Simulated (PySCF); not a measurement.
# Solver options tried on LuH2⁺

The same problem is solved with other solver options, one edit a run.

The runs use PySCF 2.14.0; each script names its method and basis.

2 further runs of the same task are left out: 2 that didn't finish.

### 1 Where the work starts

LuH2⁺: 3 atoms, charge 1, spin multiplicity 1.

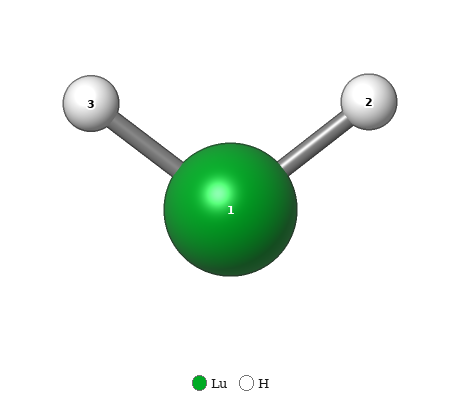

The starting geometry (lutetium green, hydrogen white); atoms are numbered from 1 in the order of the file.

### 2 The run that the others are compared with

The input, input.py:

```python
from pyscf import gto, scf

mol = gto.M(
    atom='Lu -0.0127 -0.0014 0; H 1.1066 0.1239 1.4634; H 1.1066 0.1239 -1.4634',
    basis='jorge-dzp-dkh',
    charge=1,
    spin=0,
    verbose=4,
)
mf = scf.RHF(mol)
mf = mf.sfx2c1e()
mf.level_shift = 0.3
mf = mf.newton()
mf.kernel()
mf.dip_moment()
print('orbital energies (hartree):', mf.mo_energy[..., max(0, mol.nelec[1]-3):mol.nelec[0]+3].round(4))
```

Command:

```bash
> OMP_NUM_THREADS=1 python input.py
```

Its log is not repeated here.

Base result: E(SCF) = -14524.212739 Eh, 3 macro-iterations.

The dipole of an ion depends on the origin.

### 3 DIIS space 12

Variant 1 changes DIIS space: default → 12.

Edit input.py of step 2 so:

```diff
@@ -12,2 +12,3 @@
 mf.level_shift = 0.3
+mf.diis_space = 12
 mf = mf.newton()
```

Command:

```bash
> OMP_NUM_THREADS=1 python input.py
```

What it wrote:

```text
PySCF version 2.14.0

[INPUT] verbose = 4
[INPUT] num. atoms = 3
[INPUT] num. electrons = 72
[INPUT] charge = 1
[INPUT] spin (= nelec alpha-beta = 2S) = 0
[INPUT] symmetry False subgroup None
[INPUT] Mole.unit = angstrom
[INPUT] Symbol           X                Y                Z      unit          X                Y                Z       unit  Magmom
[INPUT]  1 Lu    -0.012700000000  -0.001400000000   0.000000000000 AA   -0.023999521782  -0.002645616574   0.000000000000 Bohr   0.0
[INPUT]  2 H      1.106600000000   0.123900000000   1.463400000000 AA    2.091170929444   0.234137066834   2.765425210689 Bohr   0.0
[INPUT]  3 H      1.106600000000   0.123900000000  -1.463400000000 AA    2.091170929444   0.234137066834  -2.765425210689 Bohr   0.0

nuclear repulsion = 40.87267830352
number of shells = 26
number of NR pGTOs = 164
number of NR cGTOs = 76
basis = jorge-dzp-dkh
ecp = {}

******** <class 'pyscf.soscf.newton_ah.SecondOrdersfX2C1eRHF'> ********
method = SecondOrdersfX2C1eRHF
initial guess = minao
damping factor = 0
level_shift factor = 0.3
DIIS = <class 'pyscf.scf.diis.CDIIS'>
diis_start_cycle = 1
diis_space = 12
diis_damp = 0
SCF conv_tol = 1e-09
SCF conv_tol_grad = None
SCF max_cycles = 50
direct_scf = True
direct_scf_tol = 1e-13

******** <class 'pyscf.x2c.sfx2c1e.SpinFreeX2CHelper'> ********
approx = 1e
xuncontract = 1
******** <class 'pyscf.x2c.sfx2c1e.sfX2C1eRHF'> Newton solver flags ********
SCF tol = 1e-09
conv_tol_grad = None
max. SCF cycles = 50
direct_scf = True
direct_scf_tol = 1e-13
max_cycle_inner = 12
max_stepsize = 0.05
ah_start_tol = 1e+09
ah_level_shift = 0
ah_conv_tol = 1e-12
ah_lindep = 1e-14
ah_start_cycle = 1
ah_max_cycle = 40
ah_grad_trust_region = 2.5
kf_interval = 4
kf_trust_region = 5
canonicalization = True
Set conv_tol_grad to 3.16228e-05
Initial guess from minao.
Initial guess E= -14523.8040214336  |g|= 2.4065
macro= 0  E= -14524.2122616138  delta_E= -0.40824  |g|= 0.274219  3 KF 9 JK
macro= 1  E= -14524.212739301  delta_E= -0.000477687  |g|= 0.000288819  3 KF 12 JK
macro= 2  E= -14524.212739301  delta_E= 9.09495e-12  |g|= 3.67926e-06  1 KF 2 JK
Canonicalize SCF orbitals
macro X = 3  E=-14524.212739301  |g|= 3.67926e-06  total 8 KF 27 JK
converged SCF energy = -14524.212739301
Dipole moment(X, Y, Z, Debye): -5.76407, -0.64515,  0.00000
orbital energies (hartree): [-1.3004 -0.5929 -0.5744 -0.1847 -0.0975 -0.0913]
```

Wall time 2.8 s (1 thread of Arm Neoverse V1, shared host).

Result: E(SCF) = -14524.212739 Eh (no change), 3 macro-iterations.

### 4 Level shift 5 hartree

Variant 2 changes level shift: 0.3 hartree → 5 hartree.

Edit input.py of step 2 so:

```diff
@@ -11,3 +11,3 @@
 mf = mf.sfx2c1e()
-mf.level_shift = 0.3
+mf.level_shift = 5.0
 mf = mf.newton()
```

Command:

```bash
> OMP_NUM_THREADS=1 python input.py
```

What it wrote:

```text
PySCF version 2.14.0

[INPUT] verbose = 4
[INPUT] num. atoms = 3
[INPUT] num. electrons = 72
[INPUT] charge = 1
[INPUT] spin (= nelec alpha-beta = 2S) = 0
[INPUT] symmetry False subgroup None
[INPUT] Mole.unit = angstrom
[INPUT] Symbol           X                Y                Z      unit          X                Y                Z       unit  Magmom
[INPUT]  1 Lu    -0.012700000000  -0.001400000000   0.000000000000 AA   -0.023999521782  -0.002645616574   0.000000000000 Bohr   0.0
[INPUT]  2 H      1.106600000000   0.123900000000   1.463400000000 AA    2.091170929444   0.234137066834   2.765425210689 Bohr   0.0
[INPUT]  3 H      1.106600000000   0.123900000000  -1.463400000000 AA    2.091170929444   0.234137066834  -2.765425210689 Bohr   0.0

nuclear repulsion = 40.87267830352
number of shells = 26
number of NR pGTOs = 164
number of NR cGTOs = 76
basis = jorge-dzp-dkh
ecp = {}

******** <class 'pyscf.soscf.newton_ah.SecondOrdersfX2C1eRHF'> ********
method = SecondOrdersfX2C1eRHF
initial guess = minao
damping factor = 0
level_shift factor = 5.0
DIIS = <class 'pyscf.scf.diis.CDIIS'>
diis_start_cycle = 1
diis_space = 8
diis_damp = 0
SCF conv_tol = 1e-09
SCF conv_tol_grad = None
SCF max_cycles = 50
direct_scf = True
direct_scf_tol = 1e-13

******** <class 'pyscf.x2c.sfx2c1e.SpinFreeX2CHelper'> ********
approx = 1e
xuncontract = 1
******** <class 'pyscf.x2c.sfx2c1e.sfX2C1eRHF'> Newton solver flags ********
SCF tol = 1e-09
conv_tol_grad = None
max. SCF cycles = 50
direct_scf = True
direct_scf_tol = 1e-13
max_cycle_inner = 12
max_stepsize = 0.05
ah_start_tol = 1e+09
ah_level_shift = 0
ah_conv_tol = 1e-12
ah_lindep = 1e-14
ah_start_cycle = 1
ah_max_cycle = 40
ah_grad_trust_region = 2.5
kf_interval = 4
kf_trust_region = 5
canonicalization = True
Set conv_tol_grad to 3.16228e-05
Initial guess from minao.
Initial guess E= -14523.8040214336  |g|= 2.4065
macro= 0  E= -14524.2122616138  delta_E= -0.40824  |g|= 0.274219  3 KF 9 JK
macro= 1  E= -14524.212739301  delta_E= -0.000477687  |g|= 0.000288819  3 KF 12 JK
macro= 2  E= -14524.212739301  delta_E= 9.09495e-12  |g|= 3.67926e-06  1 KF 2 JK
Canonicalize SCF orbitals
macro X = 3  E=-14524.212739301  |g|= 3.67926e-06  total 8 KF 27 JK
converged SCF energy = -14524.212739301
Dipole moment(X, Y, Z, Debye): -5.76407, -0.64515,  0.00000
orbital energies (hartree): [-1.3004 -0.5929 -0.5744 -0.1847 -0.0975 -0.0913]
```

Wall time 2.7 s (1 thread of Arm Neoverse V1, shared host).

Result: E(SCF) = -14524.212739 Eh (no change), 3 macro-iterations.

### 5 Level shift 1 hartree

Variant 3 changes level shift: 0.3 hartree → 1 hartree.

Edit input.py of step 2 so:

```diff
@@ -11,3 +11,3 @@
 mf = mf.sfx2c1e()
-mf.level_shift = 0.3
+mf.level_shift = 1.0
 mf = mf.newton()
```

Command:

```bash
> OMP_NUM_THREADS=1 python input.py
```

What it wrote:

```text
PySCF version 2.14.0

[INPUT] verbose = 4
[INPUT] num. atoms = 3
[INPUT] num. electrons = 72
[INPUT] charge = 1
[INPUT] spin (= nelec alpha-beta = 2S) = 0
[INPUT] symmetry False subgroup None
[INPUT] Mole.unit = angstrom
[INPUT] Symbol           X                Y                Z      unit          X                Y                Z       unit  Magmom
[INPUT]  1 Lu    -0.012700000000  -0.001400000000   0.000000000000 AA   -0.023999521782  -0.002645616574   0.000000000000 Bohr   0.0
[INPUT]  2 H      1.106600000000   0.123900000000   1.463400000000 AA    2.091170929444   0.234137066834   2.765425210689 Bohr   0.0
[INPUT]  3 H      1.106600000000   0.123900000000  -1.463400000000 AA    2.091170929444   0.234137066834  -2.765425210689 Bohr   0.0

nuclear repulsion = 40.87267830352
number of shells = 26
number of NR pGTOs = 164
number of NR cGTOs = 76
basis = jorge-dzp-dkh
ecp = {}

******** <class 'pyscf.soscf.newton_ah.SecondOrdersfX2C1eRHF'> ********
method = SecondOrdersfX2C1eRHF
initial guess = minao
damping factor = 0
level_shift factor = 1.0
DIIS = <class 'pyscf.scf.diis.CDIIS'>
diis_start_cycle = 1
diis_space = 8
diis_damp = 0
SCF conv_tol = 1e-09
SCF conv_tol_grad = None
SCF max_cycles = 50
direct_scf = True
direct_scf_tol = 1e-13

******** <class 'pyscf.x2c.sfx2c1e.SpinFreeX2CHelper'> ********
approx = 1e
xuncontract = 1
******** <class 'pyscf.x2c.sfx2c1e.sfX2C1eRHF'> Newton solver flags ********
SCF tol = 1e-09
conv_tol_grad = None
max. SCF cycles = 50
direct_scf = True
direct_scf_tol = 1e-13
max_cycle_inner = 12
max_stepsize = 0.05
ah_start_tol = 1e+09
ah_level_shift = 0
ah_conv_tol = 1e-12
ah_lindep = 1e-14
ah_start_cycle = 1
ah_max_cycle = 40
ah_grad_trust_region = 2.5
kf_interval = 4
kf_trust_region = 5
canonicalization = True
Set conv_tol_grad to 3.16228e-05
Initial guess from minao.
Initial guess E= -14523.8040214336  |g|= 2.4065
macro= 0  E= -14524.2122616138  delta_E= -0.40824  |g|= 0.274219  3 KF 9 JK
macro= 1  E= -14524.212739301  delta_E= -0.000477687  |g|= 0.000288819  3 KF 12 JK
macro= 2  E= -14524.212739301  delta_E= 9.09495e-12  |g|= 3.67926e-06  1 KF 2 JK
Canonicalize SCF orbitals
macro X = 3  E=-14524.212739301  |g|= 3.67926e-06  total 8 KF 27 JK
converged SCF energy = -14524.212739301
Dipole moment(X, Y, Z, Debye): -5.76407, -0.64515,  0.00000
orbital energies (hartree): [-1.3004 -0.5929 -0.5744 -0.1847 -0.0975 -0.0913]
```

Wall time 2.9 s (1 thread of Arm Neoverse V1, shared host).

This run: E(SCF) = -14524.212739 Eh (no change), 3 macro-iterations.

### 6 All runs together

| run | E(SCF) (hartree) | from base (eV) | cycles | gap (eV) |
| --- | --- | --- | --- | --- |
| base | -14524.212739 | 0 | 3 macro | 10.60 |
| DIIS space 12 | -14524.212739 | 0.0000 | 3 macro | 10.60 |
| level shift 5 hartree | -14524.212739 | 0.0000 | 3 macro | 10.60 |
| level shift 1 hartree | -14524.212739 | 0.0000 | 3 macro | 10.60 |

Wall time on 1 thread of Arm Neoverse V1, shared host, start-up included: base 2.8 s; DIIS space 12 2.8 s; level shift 5 hartree 2.7 s; level shift 1 hartree 2.9 s.

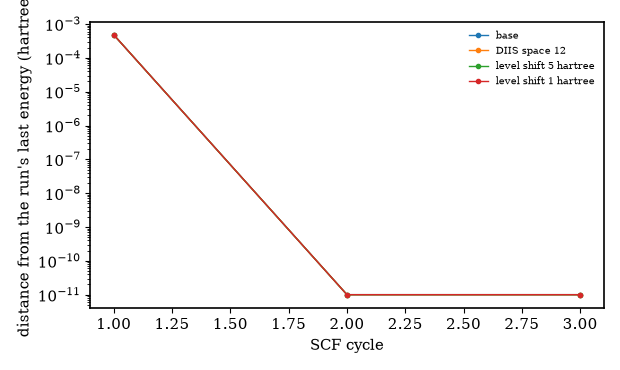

How each run approaches its own final energy.

**Reading.** With DIIS space 12 or level shift 5 hartree or level shift 1 hartree the SCF ends at the base energy. The cycles with DIIS space 12 or level shift 5 hartree or level shift 1 hartree repeat those of the base digit for digit, so the setting never acted.
